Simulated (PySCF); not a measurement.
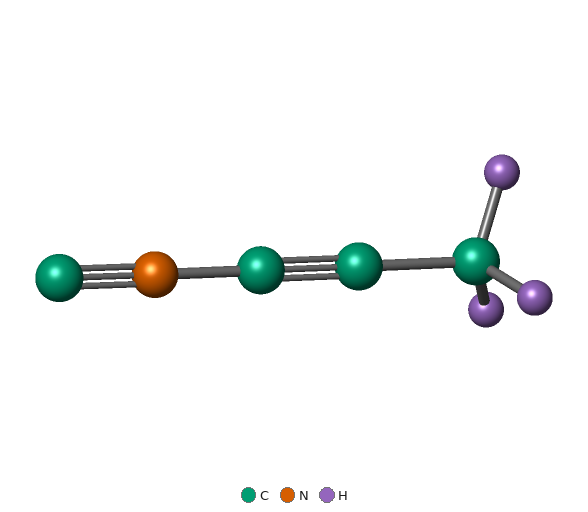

Simulated data, not a measurement (program: PySCF).

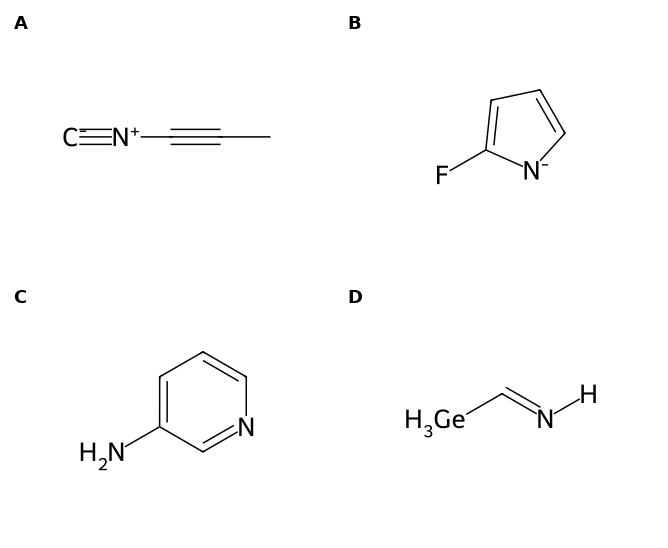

**Which structural formula matches the 3D model?**

A, `[C-]#[N+]C#CC`.

Run times: 4 timed runs behind this (inputs of 8 to 13 atoms) took 8.3 to 43 s of wall time each, on one thread (processor not recorded).
